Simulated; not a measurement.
**Geometry relaxation of ScTa (part 1 of 2)**

- system: ScTa (2 atoms in the cell)
- method: DFT PBE, scalar-relativistic, plane waves, PAW, no spin polarisation

The structure was made by a generator, so it may or may not be a known phase.

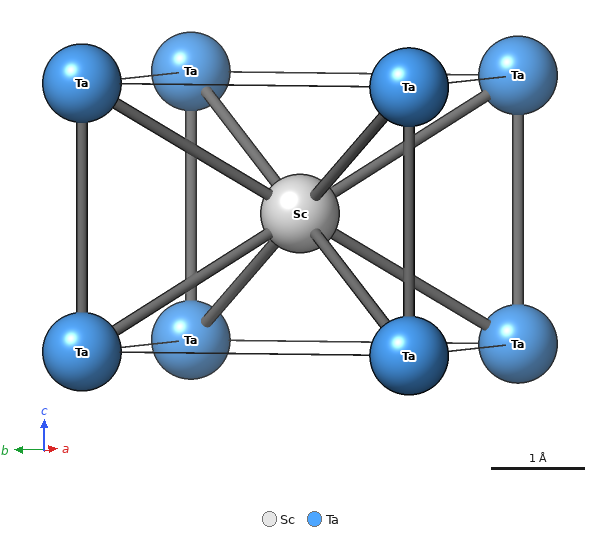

Figure 1. The starting structure (ball-and-stick view of the cell of the calculation, seen at an oblique angle). An atom can appear more than once, as a periodic image. Near neighbours in the periodic cell (some may lie outside the picture): Sc has 2 Sc at 2.91 Å and 8 Ta at 3.01 Å; Ta has 8 Sc at 3.01 Å and 2 Ta at 2.91 Å.

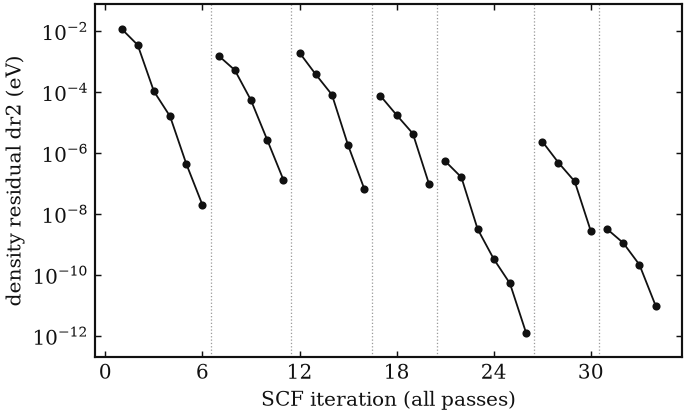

Figure 2. Convergence of the self-consistent field: density residual dr2 against the SCF iteration. The dotted lines part the SCF passes of the relaxation: geometry steps, rejected trials and re-solves on a re-selected basis. The 7 passes take 4 to 6 iterations each, 34 in all.

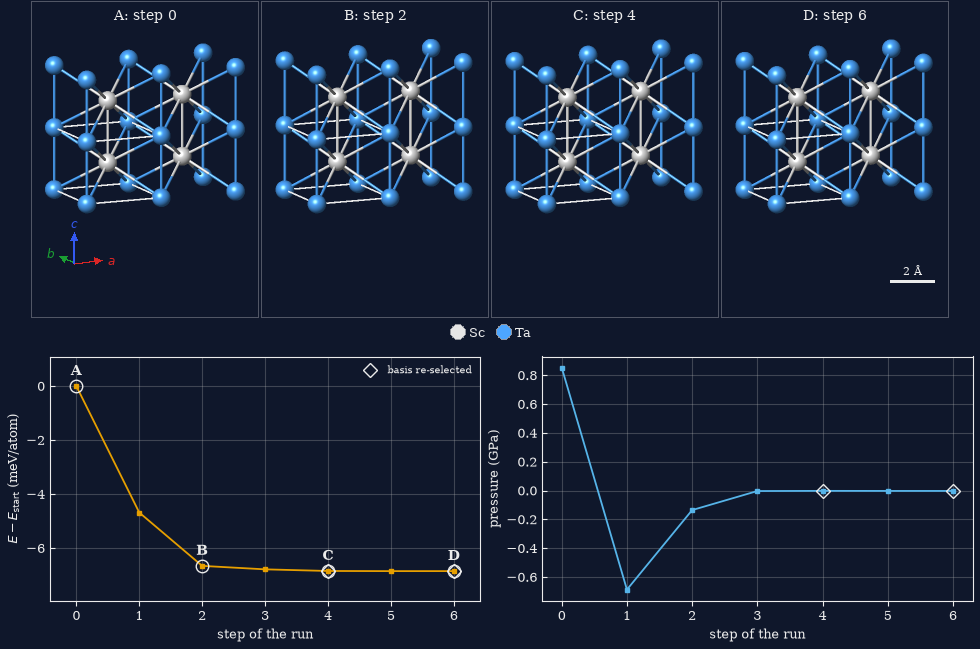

Figure 3. Frames of the relaxation (ball-and-stick view of the cell of the calculation, repeated 2 × 1 × 2, seen slightly off an axis) above the curves, on which the letters mark them (the first geometry is step 0 here and step 1 in the log).

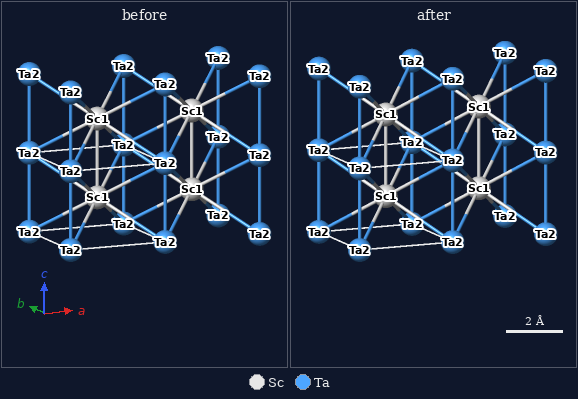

Figure 4. Before (left) and after (right) the relaxation, at one scale (ball-and-stick view of the cell of the calculation, repeated 2 × 1 × 2, seen slightly off an axis). No atom moves by more than 0.005 Å relative to the cell. The drawn cell changes as follows: a = b 3.729 → 3.674 Å (−1.5 %), c 2.905 → 3.010 Å (+3.6 %); the volume changes by +0.5 %. Among the contacts that change: Sc1–Sc1 2.905 → 3.010 Å, Ta2–Ta2 2.905 → 3.010 Å, Sc1–Ta2 3.010 → 3.002 Å. The space group stays P4/mmm (No. 123). The energy falls by 6.9 meV per atom in 4 geometry steps. All forces vanish by symmetry, so only the cell relaxes. Pressure: 0.85 GPa at the start and 0.00 GPa at the end. 1 further SCF at an unchanged geometry re-selected the plane-wave basis for the new cell. The energy change given includes the shifts at the re-selections in mid-walk, which come without any move. A last SCF at the same geometry on a re-selected plane-wave basis shifts the energy by +0.0 meV per atom. (Atoms are counted from 1 in the order of the input.)

The input that produced these results follows, with the program's output.

## The input
```yaml
crystal:
  lattice:
    - [3.7291157123, 0.0, 0.0]
    - [0.0, 3.7291157123, 0.0]
    - [0.0, 0.0, 2.9051335463]
  atoms:
    - { symbol: Sc, position: [0.5, 0.5, 0.5] }
    - { symbol: Ta, position: [0.0, 0.0, 0.0] }
basis:
  ecutwfc: 420
kpoints:
  mp_grid: { grid: [16, 16, 20] }
hamiltonian:
  xc: pbe
scf:
  occupations: { method: gaussian, width: 0.1 }
output:
  forces: true
  stress: true
  eigenvalues: true
relax:
  adjacent_minimum: "off"
  f_tol: 0.01
  max_steps: 80
  cell: { stress_tol: 0.05 }
```

Launch command:
```bash
dft run input.yaml --threads 1 --pin off --max-ram 2560MiB --backend cpu --events-out ev --progress --plain --runs-dir out
```

## Log
```
Engine: dft, x86_64-unknown-linux-gnu
Pseudopotentials: kind: paw
Pseudopotential: Sc, paw, valence charge 11, recommended cutoff 420 eV (normal), Sc.paw
Pseudopotential: Ta, paw, valence charge 13, recommended cutoff 420 eV (normal), Ta.paw
Functional definition: PBE
  parameter kappa = 0.804
  parameter beta = 0.06672455060314922
  exchange = pbe_x(kappa = kappa, mu = beta*pi^2/3)
  correlation = pbe_c(beta = beta)
Crystal: 2 atoms, lattice volume = 40.400 Å³
Basis set: ecut = 420 eV, 777 PW (Γ), exchange–correlation on 50×50×40 points (8 copies of the dense FFT grid, shifted against one another)
Bands: 16, of which v1, the nominal top of the filled ones, is band 12 counted from 1 (11 counted from 0)
Symmetry: 16 space group operations
Space group: P4/mmm (ITA 123), of the structure as read, at distance tolerance 3.4e-5 Å
k-points: 495 of 5120
Non-local potential: Sc, projectors of the file, l = 0: 3, l = 1: 2, l = 2: 3, l = 3: 1
Non-local potential: Ta, projectors of the file, l = 0: 3, l = 1: 2, l = 2: 2, l = 3: 1
PAW form: soft (Blöchl's): semilocal exchange-correlation on the pseudo side does not see the compensation charge
PAW one-centre angular grid: Sc, 590 points (default); XC on 64 Gauss nodes
PAW one-centre angular grid: Ta, 590 points (default); XC on 64 Gauss nodes
Initial density: superposition of atomic densities (neutral atoms: chi_scale 0, normalization atom), corrected by the library's trained network
Initial wavefunctions: pseudopotential atomic-orbital guess
Functional: x = pbe(κ = 0.804, μ = 0.2195149727645171), c = pbe(β = 0.06672455060314922)
SCF iter   1: F=—  HF=-12067.247409 eV  |F-HF|=—  |Δ(HF+E_count)|=         —  Δρ=7.19e-3  dr2=1.18e-2  ethr=1.77e-3  ⟨swp⟩=4.5  Hψ=33660  notcnv=0
preconditioner: auto → Kerker (q_TF=auto, 2.501 Å⁻¹)  [metal: Δε(μ)=0.005 eV  Ē_g=3.602 eV  σ=0.100 eV  W_gap=0.03  n_scr=10 (ndim 8)  ℏωp=16.5 eV  f_vac=0.000  D(μ)=3.11/eV (n_scr^D=30)]
SCF iter   2: F=—  HF=-12067.246518 eV  |F-HF|=—  |Δ(HF+E_count)|=   8.91e-4  Δρ=3.80e-3  dr2=3.47e-3  ethr=4.92e-5  ⟨swp⟩=1.5  Hψ=12291  notcnv=0
SCF iter   3: F=—  HF=-12067.246139 eV  |F-HF|=—  |Δ(HF+E_count)|=   3.79e-4  Δρ=5.50e-4  dr2=1.05e-4  ethr=1.45e-5  ⟨swp⟩=2.2  Hψ=10014  notcnv=0
SCF iter   4: F=—  HF=-12067.246143 eV  |F-HF|=—  |Δ(HF+E_count)|=   4.01e-6  Δρ=1.96e-4  dr2=1.58e-5  ethr=4.35e-7  ⟨swp⟩=2.1  Hψ=10462  notcnv=0
SCF iter   5: F=—  HF=-12067.246117 eV  |F-HF|=—  |Δ(HF+E_count)|=   2.54e-5  Δρ=4.18e-5  dr2=4.39e-7  ethr=6.59e-8  ⟨swp⟩=2.0  Hψ=9333  notcnv=0
SCF iter   6: F=-12067.246117 eV  HF=-12067.246117 eV  |F-HF|=1.03e-9  |Δ(HF+E_count)|=   1.50e-7  Δρ=8.65e-6  dr2=1.96e-8  ethr=4.17e-10  ⟨swp⟩=4.8  Hψ=30269  notcnv=0
the search or the solves at the SCF's close seem to have found levels that the self-consistency loop had missed (the run counts 1). By its estimate they hold under 1e-12 electrons; where the run keeps them, the occupations were computed again with them
SCF 1 converged in 6 iterations: F = -12067.246117 eV  dr2 = 1.96e-8
  greatest PAW one-centre occupation: 0.999 electrons in one spin orbital (limit 2), on the Ta atom at site 1 (counted from 0), in its partial waves of l = 0
relax step   1: F+E_penalty+E_count = -12067.24611733 eV  Δ(F+E_penalty+E_count) = +0.000e0 eV  max|allowed force component| = 4.142e-29 eV/Å  Δτ_max = 0.0000 Å  P = +0.854 GPa  Ω = 40.400 Å³  (6 SCF iters, dr2 threshold 1.00e-7 eV, accepted)
Crystal: 2 atoms, lattice volume = 40.965 Å³
Initial density: handed on by an earlier stage of this run
Initial wavefunctions: those handed on with the density
iter 1 solved again at ethr=6.53e-6 eV; its pass at ethr=3.10e-3 eV (dr2=1.57e-3 eV) is discarded
SCF iter   1: F=—  HF=-12067.255658 eV  |F-HF|=—  |Δ(HF+E_count)|=         —  Δρ=2.41e-3  dr2=1.54e-3  ethr=6.53e-6  ⟨swp⟩=1.8  Hψ=56336  notcnv=0
preconditioner: auto → Kerker (q_TF=auto, 2.496 Å⁻¹)  [metal: Δε(μ)=0.002 eV  Ē_g=3.566 eV  σ=0.100 eV  W_gap=0.01  n_scr=10 (ndim 8)  ℏωp=16.4 eV  f_vac=0.000  D(μ)=3.46/eV (n_scr^D=38)]
SCF iter   2: F=—  HF=-12067.255537 eV  |F-HF|=—  |Δ(HF+E_count)|=   1.21e-4  Δρ=1.39e-3  dr2=5.20e-4  ethr=6.42e-6  ⟨swp⟩=1.0  Hψ=7920  notcnv=0
SCF iter   3: F=—  HF=-12067.255482 eV  |F-HF|=—  |Δ(HF+E_count)|=   5.48e-5  Δρ=3.04e-4  dr2=5.33e-5  ethr=2.16e-6  ⟨swp⟩=2.1  Hψ=9290  notcnv=0
SCF iter   4: F=—  HF=-12067.255480 eV  |F-HF|=—  |Δ(HF+E_count)|=   1.86e-6  Δρ=9.37e-5  dr2=2.69e-6  ethr=2.22e-7  ⟨swp⟩=2.0  Hψ=9584  notcnv=0
SCF iter   5: F=-12067.255480 eV  HF=-12067.255480 eV  |F-HF|=4.14e-9  |Δ(HF+E_count)|=   3.91e-7  Δρ=2.63e-5  dr2=1.32e-7  ethr=8.33e-10  ⟨swp⟩=3.1  Hψ=29332  notcnv=0
the search or the solves at the SCF's close seem to have found levels that the self-consistency loop had missed (the run counts 1). By its estimate they hold under 1e-12 electrons; where the run keeps them, the occupations were computed again with them
SCF 2 converged in 5 iterations: F = -12067.255480 eV  dr2 = 1.32e-7
relax step   2: F+E_penalty+E_count = -12067.25548047 eV  Δ(F+E_penalty+E_count) = -9.363e-3 eV  max|allowed force component| = 1.972e-29 eV/Å  Δτ_max = 0.0000 Å  P = -0.687 GPa  Ω = 40.965 Å³  energy of the carried Pulay correction = -1.363e-4 eV  (5 SCF iters, dr2 threshold 2.00e-7 eV, accepted)
Crystal: 2 atoms, lattice volume = 40.655 Å³
Basis set: ecut = 420 eV, 771 PW (Γ), exchange–correlation on 50×50×40 points (8 copies of the dense FFT grid, shifted against one another)
iter 1 solved again at ethr=8.13e-6 eV; its pass at ethr=3.10e-3 eV (dr2=1.95e-3 eV) is discarded
SCF iter   1: F=—  HF=-12067.259603 eV  |F-HF|=—  |Δ(HF+E_count)|=         —  Δρ=2.27e-3  dr2=1.93e-3  ethr=8.13e-6  ⟨swp⟩=1.8  Hψ=57652  notcnv=0
preconditioner: auto → Kerker (q_TF=auto, 2.499 Å⁻¹)  [metal: Δε(μ)=0.005 eV  Ē_g=3.579 eV  σ=0.100 eV  W_gap=0.03  n_scr=10 (ndim 8)  ℏωp=16.5 eV  f_vac=0.000  D(μ)=3.14/eV (n_scr^D=30)]
SCF iter   2: F=—  HF=-12067.259396 eV  |F-HF|=—  |Δ(HF+E_count)|=   2.07e-4  Δρ=1.23e-3  dr2=3.77e-4  ethr=8.06e-6  ⟨swp⟩=1.8  Hψ=8753  notcnv=0
SCF iter   3: F=—  HF=-12067.259372 eV  |F-HF|=—  |Δ(HF+E_count)|=   2.42e-5  Δρ=4.60e-4  dr2=8.13e-5  ethr=1.57e-6  ⟨swp⟩=1.6  Hψ=9444  notcnv=0
SCF iter   4: F=—  HF=-12067.259431 eV  |F-HF|=—  |Δ(HF+E_count)|=   5.89e-5  Δρ=8.23e-5  dr2=1.77e-6  ethr=3.39e-7  ⟨swp⟩=1.9  Hψ=9161  notcnv=0
SCF iter   5: F=-12067.259431 eV  HF=-12067.259431 eV  |F-HF|=7.91e-9  |Δ(HF+E_count)|=   2.67e-7  Δρ=1.76e-5  dr2=6.60e-8  ethr=8.33e-10  ⟨swp⟩=5.2  Hψ=33389  notcnv=0
SCF 3 converged in 5 iterations: F = -12067.259431 eV  dr2 = 6.60e-8
relax step   3: F+E_penalty+E_count = -12067.25943127 eV  Δ(F+E_penalty+E_count) = -3.951e-3 eV  max|allowed force component| = 1.972e-30 eV/Å  Δτ_max = 0.0000 Å  P = -0.135 GPa  Ω = 40.655 Å³  energy of the carried Pulay correction = -6.121e-5 eV  (5 SCF iters, dr2 threshold 2.00e-7 eV, accepted)
Crystal: 2 atoms, lattice volume = 40.624 Å³
iter 1 solved again at ethr=3.53e-7 eV; its pass at ethr=3.10e-3 eV (dr2=8.47e-5 eV) is discarded
SCF iter   1: F=—  HF=-12067.259644 eV  |F-HF|=—  |Δ(HF+E_count)|=         —  Δρ=4.69e-4  dr2=7.42e-5  ethr=3.53e-7  ⟨swp⟩=2.3  Hψ=51651  notcnv=0
preconditioner: auto → Kerker (q_TF=auto, 2.499 Å⁻¹)  [metal: Δε(μ)=0.001 eV  Ē_g=3.581 eV  σ=0.100 eV  W_gap=0.00  n_scr=10 (ndim 8)  ℏωp=16.5 eV  f_vac=0.000  D(μ)=3.19/eV (n_scr^D=30)]
SCF iter   2: F=—  HF=-12067.259689 eV  |F-HF|=—  |Δ(HF+E_count)|=   4.53e-5  Δρ=2.64e-4  dr2=1.74e-5  ethr=3.09e-7  ⟨swp⟩=1.7  Hψ=8676  notcnv=0
SCF iter   3: F=—  HF=-12067.259688 eV  |F-HF|=—  |Δ(HF+E_count)|=   1.14e-6  Δρ=9.35e-5  dr2=4.31e-6  ethr=7.24e-8  ⟨swp⟩=2.1  Hψ=9659  notcnv=0
SCF iter   4: F=-12067.259688 eV  HF=-12067.259688 eV  |F-HF|=7.72e-9  |Δ(HF+E_count)|=   5.13e-7  Δρ=1.82e-5  dr2=9.50e-8  ethr=8.33e-10  ⟨swp⟩=3.6  Hψ=33074  notcnv=0
SCF 4 converged in 4 iterations: F = -12067.259688 eV  dr2 = 9.50e-8
```

Time and hardware: the PBE cell relaxation behind this (2 atoms in its input) took 4.7 min on one thread of Intel Xeon at 2.5 GHz (Skylake/Cascade Lake), with a peak memory of 0.61 GiB. The host was shared, so the time is rough. The program was a development build.
